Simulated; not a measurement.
## Molecular dynamics of BH3O3 (part 1 of 2)

System: BH3O3.
Method: RKS BHLYP/def2-SVP.

One setting was made poor on purpose. It belongs to a series of runs on one base structure; here: dynamics from the start. Figures and captions count atoms from 1; the log counts them from 0 in places.

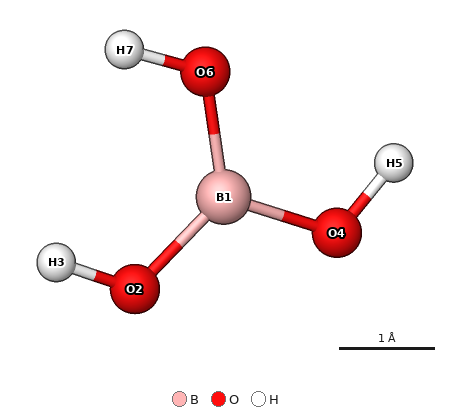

**Figure 1.** The input geometry (ball-and-stick view, seen at a tilt; atoms are numbered from 1 in the order of the input).

**The input**
```yaml
crystal:
  periodic: [false, false, false]
  atoms:
    - { symbol: B, position_ang: [0.066709, -0.272753, 0.098771] }
    - { symbol: O, position_ang: [-0.102177, -0.034172, 1.423928] }
    - { symbol: H, position_ang: [-0.999994, -0.026064, 1.736437] }
    - { symbol: O, position_ang: [1.331806, -0.265084, -0.372829] }
    - { symbol: H, position_ang: [1.370003, -0.447653, -1.307512] }
    - { symbol: O, position_ang: [-0.953541, -0.516438, -0.776389] }
    - { symbol: H, position_ang: [-1.832205, -0.517836, -0.411706] }
basis:
  gaussian: { orbitals: def2-SVP }
hamiltonian:
  xc: { name: BHLYP }
md:
  timestep: 2.0
  n_steps: 40
  ensemble: nve
  temperature: 500.0
  initial_velocities: maxwell_boltzmann
  seed: 835219
```

Run on 1 thread of Arm Neoverse V2, 24 GiB of memory available, shared host.

Launch command:
```bash
dft run input.yaml --threads 1 --pin off --max-ram 2048MiB --backend cpu --events-out ev --progress --plain --runs-dir out
```

**The program's output**
```
Engine: dft, aarch64-unknown-linux-gnu
Functional definition: BHLYP
  parameter a = 0.5
  exchange = (1 - a)*b88_x + a*exact_x
  correlation = lyp_c
749 factors; integrals over basis functions are off by at most 3.8e-4 eV
mean field evaluation 1: about -6855.5132 eV, gradient 6.2e1 eV
mean field evaluation 2: about -6855.8010 eV, gradient 6.2e1 eV
mean field evaluation 4: about -6862.0156 eV, gradient 1.1e0 eV
mean field evaluation 8: about -6862.0183 eV, gradient 9.7e-3 eV
mean field -6862.01826472 eV, -252.1745199856 hartree, gradient 1.4e-5 eV, S^2 0.000000; 0 other end points of the search recorded, 0 dependent functions left out
the calculation of the forces begins
reference -6862.01838360 eV, -252.1745243543 hartree; 16, 16 occupied and 55, 55 virtual orbitals, 749 factors
md step     0: t =     0.00 fs  T =   500.0 K  F+E_penalty+E_count = -6862.01826472 eV  E_kin = 0.323150 eV  conserved = -6861.69511473 eV  (23 SCF iters)
these checks for a lower state are left out or cut short: starts, cluster_reference, orbital_swaps, neighbouring_geometries, increment
749 factors; integrals over basis functions are off by at most 3.8e-4 eV
mean field evaluation 16: about -6861.4310 eV, gradient 1.6e-1 eV
mean field -6861.43273192 eV, -252.1530020519 hartree, gradient 1.9e-5 eV, S^2 0.000000; 0 other end points of the search recorded, 0 dependent functions left out
[... from here on the field's lines of each further geometry are left out, up to the last ...]
md step     1: t =     2.00 fs  T =   270.8 K  F+E_penalty+E_count = -6861.43273192 eV  E_kin = 0.175040 eV  conserved = -6861.25769168 eV  (27 SCF iters)
md step     2: t =     4.00 fs  T =   637.5 K  F+E_penalty+E_count = -6861.47782970 eV  E_kin = 0.411988 eV  conserved = -6861.06584218 eV  (31 SCF iters)
md step     3: t =     6.00 fs  T =   229.7 K  F+E_penalty+E_count = -6861.05599813 eV  E_kin = 0.148473 eV  conserved = -6860.90752492 eV  (27 SCF iters)
md step     4: t =     8.00 fs  T =   845.5 K  F+E_penalty+E_count = -6861.82426669 eV  E_kin = 0.546438 eV  conserved = -6861.27782858 eV  (28 SCF iters)
md step     5: t =    10.00 fs  T =  1391.7 K  F+E_penalty+E_count = -6860.25279353 eV  E_kin = 0.899455 eV  conserved = -6859.35333839 eV  (28 SCF iters)
md step     6: t =    12.00 fs  T =  5911.6 K  F+E_penalty+E_count = -6859.10223813 eV  E_kin = 3.820677 eV  conserved = -6855.28156101 eV  (34 SCF iters)
md step     7: t =    14.00 fs  T =  2207.6 K  F+E_penalty+E_count = -6856.84026235 eV  E_kin = 1.426764 eV  conserved = -6855.41349847 eV  (35 SCF iters)
md step     8: t =    16.00 fs  T =   623.8 K  F+E_penalty+E_count = -6855.76173000 eV  E_kin = 0.403141 eV  conserved = -6855.35858853 eV  (36 SCF iters)
md step     9: t =    18.00 fs  T =   214.7 K  F+E_penalty+E_count = -6855.56679805 eV  E_kin = 0.138771 eV  conserved = -6855.42802688 eV  (32 SCF iters)
md step    10: t =    20.00 fs  T =   274.0 K  F+E_penalty+E_count = -6855.53252358 eV  E_kin = 0.177077 eV  conserved = -6855.35544657 eV  (37 SCF iters)
md step    11: t =    22.00 fs  T =  1419.6 K  F+E_penalty+E_count = -6856.38123937 eV  E_kin = 0.917515 eV  conserved = -6855.46372398 eV  (36 SCF iters)
md step    12: t =    24.00 fs  T =  3905.9 K  F+E_penalty+E_count = -6857.83311153 eV  E_kin = 2.524377 eV  conserved = -6855.30873499 eV  (35 SCF iters)
md step    13: t =    26.00 fs  T =  8544.1 K  F+E_penalty+E_count = -6861.47219442 eV  E_kin = 5.522022 eV  conserved = -6855.95017240 eV  (28 SCF iters)
md step    14: t =    28.00 fs  T = 2446613.4 K  F+E_penalty+E_count = -6785.18496023 eV  E_kin = 1581.246219 eV  conserved = -5203.93874145 eV  (52 SCF iters)
md step    15: t =    30.00 fs  T = 10430459.1 K  F+E_penalty+E_count = -6846.04435780 eV  E_kin = 6741.205674 eV  conserved = -104.83868333 eV  (59 SCF iters)
md step    16: t =    32.00 fs  T = 10427729.0 K  F+E_penalty+E_count = -6844.77720781 eV  E_kin = 6739.441185 eV  conserved = -105.33602273 eV  (100 SCF iters)
md step    17: t =    34.00 fs  T = 10430771.0 K  F+E_penalty+E_count = -6844.10975211 eV  E_kin = 6741.407260 eV  conserved = -102.70249172 eV  (208 SCF iters)
md step    18: t =    36.00 fs  T = 10427682.0 K  F+E_penalty+E_count = -6842.08904677 eV  E_kin = 6739.410817 eV  conserved = -102.67822942 eV  (302 SCF iters)
md step    19: t =    38.00 fs  T = 10427408.6 K  F+E_penalty+E_count = -6841.85047221 eV  E_kin = 6739.234098 eV  conserved = -102.61637416 eV  (242 SCF iters)
md step    20: t =    40.00 fs  T = 10429420.3 K  F+E_penalty+E_count = -6843.14586890 eV  E_kin = 6740.534300 eV  conserved = -102.61156858 eV  (311 SCF iters)
md step    21: t =    42.00 fs  T = 10427929.6 K  F+E_penalty+E_count = -6842.31136489 eV  E_kin = 6739.570877 eV  conserved = -102.74048800 eV  (281 SCF iters)
md step    22: t =    44.00 fs  T = 10431857.1 K  F+E_penalty+E_count = -6842.34624796 eV  E_kin = 6742.109164 eV  conserved = -100.23708384 eV  (324 SCF iters)
md step    23: t =    46.00 fs  T = 10430246.3 K  F+E_penalty+E_count = -6841.54556934 eV  E_kin = 6741.068112 eV  conserved = -100.47745751 eV  (379 SCF iters)
md step    24: t =    48.00 fs  T = 10430817.2 K  F+E_penalty+E_count = -6842.08590733 eV  E_kin = 6741.437107 eV  conserved = -100.64880066 eV  (357 SCF iters)
md step    25: t =    50.00 fs  T = 10430790.7 K  F+E_penalty+E_count = -6841.91419503 eV  E_kin = 6741.419967 eV  conserved = -100.49422817 eV  (211 SCF iters)
md step    26: t =    52.00 fs  T = 10430581.4 K  F+E_penalty+E_count = -6841.69159716 eV  E_kin = 6741.284713 eV  conserved = -100.40688458 eV  (232 SCF iters)
md step    27: t =    54.00 fs  T = 10430878.6 K  F+E_penalty+E_count = -6841.92187761 eV  E_kin = 6741.476811 eV  conserved = -100.44506639 eV  (308 SCF iters)
md step    28: t =    56.00 fs  T = 10431331.2 K  F+E_penalty+E_count = -6842.33223506 eV  E_kin = 6741.769295 eV  conserved = -100.56294012 eV  (251 SCF iters)
md step    29: t =    58.00 fs  T = 10430978.7 K  F+E_penalty+E_count = -6841.97855551 eV  E_kin = 6741.541501 eV  conserved = -100.43705409 eV  (151 SCF iters)
md step    30: t =    60.00 fs  T = 10430476.2 K  F+E_penalty+E_count = -6841.54645454 eV  E_kin = 6741.216697 eV  conserved = -100.32975779 eV  (209 SCF iters)
md step    31: t =    62.00 fs  T = 10430293.5 K  F+E_penalty+E_count = -6841.41026199 eV  E_kin = 6741.098656 eV  conserved = -100.31160573 eV  (202 SCF iters)
md step    32: t =    64.00 fs  T = 10430856.3 K  F+E_penalty+E_count = -6841.94538543 eV  E_kin = 6741.462379 eV  conserved = -100.48300596 eV  (188 SCF iters)
md step    33: t =    66.00 fs  T = 10430957.3 K  F+E_penalty+E_count = -6841.66930350 eV  E_kin = 6741.527616 eV  conserved = -100.14168794 eV  (203 SCF iters)
md step    34: t =    68.00 fs  T = 10430891.0 K  F+E_penalty+E_count = -6841.33012996 eV  E_kin = 6741.484820 eV  conserved = -99.84530972 eV  (159 SCF iters)
md step    35: t =    70.00 fs  T = 10430091.5 K  F+E_penalty+E_count = -6840.71193171 eV  E_kin = 6740.968063 eV  conserved = -99.74386868 eV  (207 SCF iters)
md step    36: t =    72.00 fs  T = 10431388.2 K  F+E_penalty+E_count = -6841.84326071 eV  E_kin = 6741.806109 eV  conserved = -100.03715200 eV  (214 SCF iters)
md step    37: t =    74.00 fs  T = 10431830.6 K  F+E_penalty+E_count = -6839.70573167 eV  E_kin = 6742.092064 eV  conserved = -97.61366756 eV  (222 SCF iters)
md step    38: t =    76.00 fs  T = 10438600.0 K  F+E_penalty+E_count = -6838.07476243 eV  E_kin = 6746.467151 eV  conserved = -91.60761148 eV  (191 SCF iters)
md step    39: t =    78.00 fs  T = 10434145.9 K  F+E_penalty+E_count = -6835.36072985 eV  E_kin = 6743.588453 eV  conserved = -91.77227722 eV  (247 SCF iters)
the calculation of the forces begins
reference -6834.71639667 eV, -251.1711948403 hartree; 16, 16 occupied and 55, 55 virtual orbitals, 729 factors
729 factors; integrals over basis functions are off by at most 5.1e-4 eV
mean field evaluation 1024: about -6834.7164 eV, gradient 3.1e-3 eV
mean field evaluation 1056: about -6834.7160 eV, gradient 8.3e-9 eV
mean field evaluation 1088: about -6834.7155 eV, gradient 9.6e-4 eV
mean field -6834.71602015 eV, -251.1711810034 hartree, gradient 1.4e-10 eV, S^2 0.000000; 7 other end points of the search recorded, 0 dependent functions left out
the calculation of the forces begins
reference -6834.71639667 eV, -251.1711948403 hartree; 16, 16 occupied and 55, 55 virtual orbitals, 729 factors
md step    40: t =    80.00 fs  T = 10432953.2 K  F+E_penalty+E_count = -6834.71602015 eV  E_kin = 6742.817583 eV  conserved = -91.89843672 eV  (707 SCF iters)
```

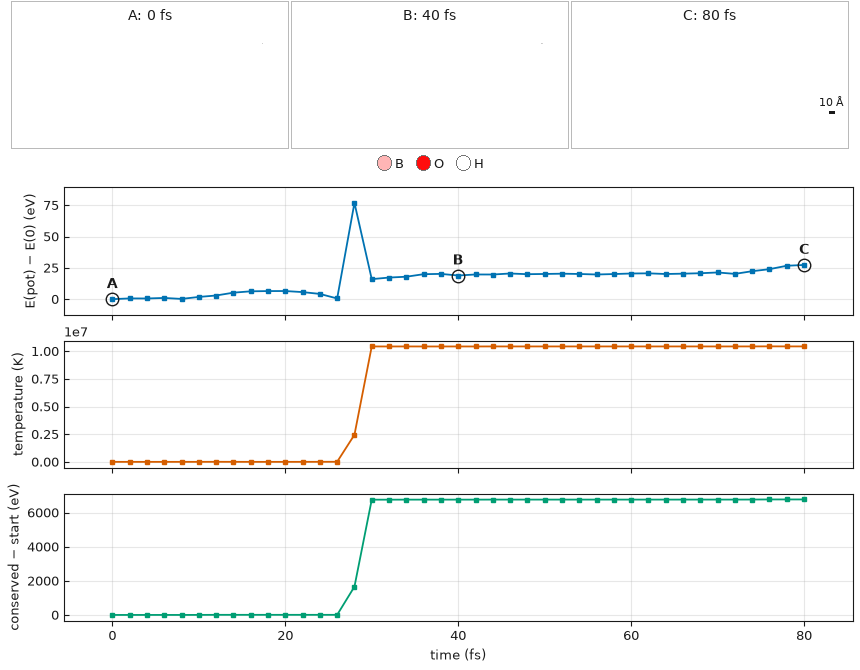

**Figure 2.** Frames of the molecular dynamics (ball-and-stick, seen at a tilt) above the curves, on which the letters mark them. The trajectory kept here has 41 frames over 80 fs. The temperature starts at 500 K, ranges from 215 to 10438600 K and averages 10431301 K over the second half. The potential energy ends 27.302 eV above its first value. The conserved quantity stays within 6800 eV. After an unweighted best fit of the last frame on the first, the root-mean-square displacement is 203.06 Å, and H7 has moved furthest (496.45 Å).

```
Total energy: -6834.71639667 eV, -251.1711948403 hartree
Atom 0 at     0.704288     0.031075     0.795784 Å, force     3.419501    -1.340016    -3.307506 eV/Å
Atom 1 at    -0.459553    -0.135429     1.066309 Å, force    -5.922022    -0.402391     1.671944 eV/Å
Atom 2 at    -1.353828    -1.498986    -0.936149 Å, force     0.417538     0.780647     1.198061 eV/Å
Atom 3 at     1.562098    -0.285865    -0.025147 Å, force     2.085891     0.962302     0.437315 eV/Å
Atom 4 at     9.105943     4.231597    -1.850812 Å, force    -0.000928    -0.000568     0.000177 eV/Å
Atom 5 at    29.000401    -6.181679   -19.176081 Å, force     0.000010     0.000025     0.000013 eV/Å
Atom 6 at  -489.464434    84.873346   287.527344 Å, force     0.000010     0.000000    -0.000004 eV/Å
Dipole moment:    -4.310877     0.630936     2.177461 e Å
```

**Trajectory as extended XYZ (Å, eV, eV/Å), 41 frames, from step=0 to step=40**
```
7
Properties=species:S:1:pos:R:3:forces:R:3 step=0 time_fs=0.0 energy=-6862.01826 temperature=500.0
B     0.0667   -0.2728    0.0988    0.0087   0.0073  -0.0002
O    -0.1022   -0.0342    1.4239   -0.0079   0.0094   0.0026
H    -1.0000   -0.0261    1.7364    0.0060  -0.0070   0.0006
O     1.3318   -0.2651   -0.3728   -0.0046  -0.0129  -0.0040
H     1.3700   -0.4477   -1.3075   -0.0048   0.0046   0.0038
O    -0.9535   -0.5164   -0.7764    0.0034   0.0016   0.0017
H    -1.8322   -0.5178   -0.4117   -0.0009  -0.0031  -0.0045
7
Properties=species:S:1:pos:R:3:forces:R:3 step=1 time_fs=2.0 energy=-6861.43273 temperature=270.8
B     0.0572   -0.2626    0.0925    0.5051  -0.1062   0.4913
O    -0.0968   -0.0351    1.4336   -2.8274   0.0659   0.6007
H    -1.0550   -0.0204    1.7778    2.8832  -0.0735  -1.1310
O     1.3291   -0.2686   -0.3794   -0.4292   0.5848   2.8376
H     1.3804   -0.4393   -1.2728    0.1378  -0.5174  -2.6999
O    -0.9523   -0.5204   -0.7754    8.0197  -0.0673  -3.0966
H    -1.7473   -0.5072   -0.4862   -8.2892   0.1137   2.9977
7
Properties=species:S:1:pos:R:3:forces:R:3 step=2 time_fs=4.0 energy=-6861.47783 temperature=637.5
B     0.0495   -0.2529    0.0881    0.9004  -0.1004   1.4167
O    -0.0982   -0.0358    1.4446   -0.4208   0.0382  -0.7156
H    -0.9997   -0.0175    1.7758    0.4974  -0.0418  -0.2629
O     1.3253   -0.2708   -0.3791    0.0520  -0.1014  -1.2053
H     1.3960   -0.4507   -1.3414   -0.2780   0.2664   1.4938
O    -0.9318   -0.5245   -0.7818   -5.8720   0.0548   0.6538
H    -1.9797   -0.4922   -0.4460    5.1210  -0.1157  -1.3804
7
Properties=species:S:1:pos:R:3:forces:R:3 step=3 time_fs=6.0 energy=-6861.05600 temperature=229.7
B     0.0450   -0.2435    0.0887    1.1206  -0.2366   1.6008
O    -0.1006   -0.0365    1.4540    4.8306  -0.0832  -3.1091
H    -0.9253   -0.0163    1.7637   -4.8163   0.0891   1.7887
O     1.3217   -0.2732   -0.3816    0.0997  -0.0912  -1.4901
H     1.4010   -0.4519   -1.3528   -0.3813   0.3364   1.9151
O    -0.9254   -0.5284   -0.7867   -6.5830   0.1814   0.7258
H    -2.0161   -0.4817   -0.4586    5.7297  -0.1958  -1.4311
7
Properties=species:S:1:pos:R:3:forces:R:3 step=4 time_fs=8.0 energy=-6861.82427 temperature=845.5
B     0.0445   -0.2349    0.0950    0.8832  -0.6002   0.7299
O    -0.0914   -0.0374    1.4558   -2.5763   0.1997   0.0024
H    -1.0353   -0.0116    1.8202    2.6279  -0.1166  -1.1698
O     1.3183   -0.2758   -0.3878   -0.3614   0.6736   2.4457
H     1.3914   -0.4403   -1.2910   -0.0365  -0.3694  -1.9302
O    -0.9349   -0.5319   -0.7898    0.1886   0.1800  -0.4321
H    -1.8331   -0.4786   -0.5260   -0.7255   0.0330   0.3541
7
Properties=species:S:1:pos:R:3:forces:R:3 step=5 time_fs=10.0 energy=-6860.25279 temperature=1391.7
B     0.0471   -0.2285    0.1039    0.4970  -0.9283  -0.1502
O    -0.0884   -0.0377    1.4577   -3.1176   0.2702   0.3756
H    -1.0447   -0.0114    1.8318    3.1055  -0.1334  -1.3859
O     1.3140   -0.2768   -0.3881   -0.1926   0.5773   1.7441
H     1.3804   -0.4428   -1.3030   -0.1301  -0.2317  -1.1698
O    -0.9439   -0.5350   -0.7940   19.9654  -1.1136  -5.2343
H    -1.6779   -0.4743   -0.5798  -20.1276   1.5596   5.8207
7
Properties=species:S:1:pos:R:3:forces:R:3 step=6 time_fs=12.0 energy=-6859.10224 temperature=5911.6
B     0.0516   -0.2254    0.1122   -0.0083  -0.7535   0.4252
O    -0.0929   -0.0375    1.4604    2.8905   0.1503  -1.8730
H    -0.9352   -0.0163    1.7904   -2.9051   0.0242   1.0376
O     1.3093   -0.2764   -0.3842    0.5510  -0.0338  -1.6157
H     1.3644   -0.4541   -1.3598   -0.3368   0.3582   2.0200
O    -0.9048   -0.5408   -0.8108   -6.4960   0.7795   1.5049
H    -2.2934   -0.4103   -0.4108    6.3046  -0.5250  -1.4989
7
Properties=species:S:1:pos:R:3:forces:R:3 step=7 time_fs=14.0 energy=-6856.84026 temperature=2207.6
B     0.0560   -0.2250    0.1221   -0.4324  -0.7669   0.1877
O    -0.0904   -0.0368    1.4587    2.5827   0.2050  -1.4429
H    -0.9369   -0.0203    1.7887   -2.6441  -0.0009   0.9008
O     1.3059   -0.2761   -0.3842    0.6710   0.0902  -0.8144
H     1.3356   -0.4518   -1.3392   -0.1194   0.1828   0.9674
O    -0.8813   -0.5447   -0.8239   -4.4209   0.6751   1.2520
H    -2.6674   -0.3664   -0.2992    4.3631  -0.3853  -1.0505
7
Properties=species:S:1:pos:R:3:forces:R:3 step=8 time_fs=16.0 energy=-6855.76173 temperature=623.8
B     0.0588   -0.2273    0.1327   -0.7116  -0.8350  -0.5272
O    -0.0817   -0.0357    1.4534   -3.1922   0.3637   1.4848
H    -1.0398   -0.0243    1.8216    3.1155  -0.0978  -1.4280
O     1.3041   -0.2755   -0.3861    0.6030   0.7209   2.7515
H     1.3021   -0.4424   -1.2817    0.1105  -0.5020  -2.8024
O    -0.8685   -0.5470   -0.8341   -3.3213   0.6749   1.3910
H    -2.8744   -0.3372   -0.2278    3.3960  -0.3247  -0.8697
7
Properties=species:S:1:pos:R:3:forces:R:3 step=9 time_fs=18.0 energy=-6855.56680 temperature=214.7
B     0.0592   -0.2326    0.1414   -0.6884  -0.8319  -1.1511
O    -0.0808   -0.0337    1.4518   -2.6461   0.3259   1.4767
H    -1.0235   -0.0321    1.7997    2.3884  -0.0504  -1.0287
O     1.3038   -0.2733   -0.3814    0.6271   0.0382  -0.7193
H     1.2729   -0.4523   -1.3314    0.1511   0.1418   0.6286
O    -0.8637   -0.5476   -0.8408   -2.8952   0.6903   1.6226
H    -2.9513   -0.3205   -0.1896    3.0630  -0.3139  -0.8289
7
Properties=species:S:1:pos:R:3:forces:R:3 step=10 time_fs=20.0 energy=-6855.53252 temperature=274.0
B     0.0570   -0.2409    0.1459   -0.2921  -0.7001  -1.4097
O    -0.0861   -0.0309    1.4537    4.7186   0.2755  -1.4524
H    -0.9157   -0.0418    1.7384   -5.2576  -0.0658   1.9422
O     1.3049   -0.2709   -0.3785    0.3415  -0.2690  -2.0278
H     1.2495   -0.4568   -1.3571    0.2734   0.4018   1.9779
O    -0.8659   -0.5466   -0.8437   -2.9646   0.7022   1.8710
H    -2.9110   -0.3158   -0.1833    3.1807  -0.3446  -0.9012
7
Properties=species:S:1:pos:R:3:forces:R:3 step=11 time_fs=22.0 energy=-6856.38124 temperature=1419.6
B     0.0538   -0.2517    0.1455   -0.0476  -0.4697  -1.3319
O    -0.0802   -0.0275    1.4520   -1.7593   0.1233   0.8858
H    -1.0092   -0.0540    1.7515    1.2412   0.0393  -0.3086
O     1.3069   -0.2692   -0.3804    0.1014   0.1221   0.4878
H     1.2365   -0.4458   -1.3070    0.2792  -0.0758  -0.6057
O    -0.8753   -0.5438   -0.8421   -3.6080   0.6936   2.0210
H    -2.7489   -0.3242   -0.2114    3.7931  -0.4329  -1.1484
7
Properties=species:S:1:pos:R:3:forces:R:3 step=12 time_fs=24.0 energy=-6857.83311 temperature=3905.9
B     0.0505   -0.2642    0.1403    0.2880  -0.1824  -1.0376
O    -0.0784   -0.0237    1.4526   -3.5637  -0.0823   1.1942
H    -1.0552   -0.0647    1.7528    3.0639   0.1413  -0.8125
O     1.3092   -0.2672   -0.3812   -0.0719   0.3804   2.3170
H     1.2342   -0.4378   -1.2801    0.1941  -0.4086  -2.3902
O    -0.8933   -0.5394   -0.8356   -5.1310   0.7862   2.4581
H    -2.4416   -0.3493   -0.2835    5.2206  -0.6345  -1.7290
```

Run time: the BHLYP/def2-SVP dynamics run behind this (7 atoms in its input) needed 3.9 min of wall time on one thread of Arm Neoverse V2. The machine was shared, so the time is rough. The program was a development build.
